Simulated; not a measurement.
```sh
dft run in.yaml --threads 2 --pin off --events-out ev --progress --plain --max-ram 4352MiB
```

```yaml
crystal:
  periodic: [false, false, false]
  atoms:
    - {symbol: F, position_ang: [0.225037, 0.066276, -1.623590]}
    - {symbol: Si, position_ang: [-0.322321, -1.082284, -0.603078]}
    - {symbol: Al, position_ang: [-0.338551, -0.286232, 1.888522]}
    - {symbol: Cl, position_ang: [0.684456, 2.074460, 0.620854]}
    - {symbol: H, position_ang: [-1.672142, -1.473630, -1.129193]}
    - {symbol: H, position_ang: [0.539478, -2.284560, -0.855641]}
    - {symbol: H, position_ang: [0.798091, 2.752123, 1.704045]}
basis:
  gaussian: {orbitals: def2-TZVPP}
correlation: {method: ccsd_t}
```

Work out the structure from the coordinates.

It has 7 atoms: 1 aluminium, 1 chlorine, 1 fluorine, 3 hydrogen and 1 silicon (AlClFH₃Si). Judged by distances it falls into 2 fragments: AlFH2Si, HCl. The point group is Cs. Coordination: 1 Si tetrahedral.

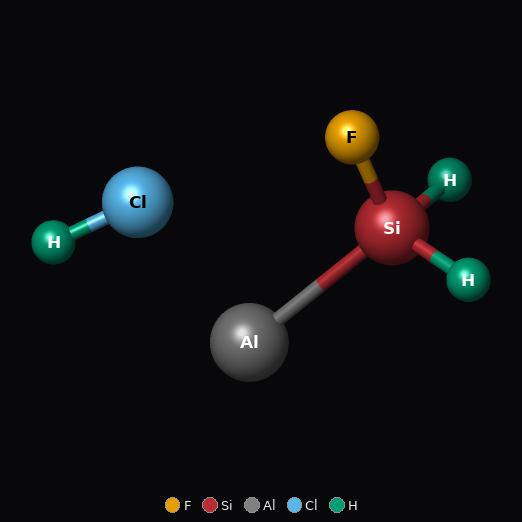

Time and hardware: the CCSD(T)/def2-TZVPP run behind this (7 atoms in its input) took 63 s of wall time on 2 threads of Arm Neoverse V1. The host was shared, so the time is rough. The program was a development build.
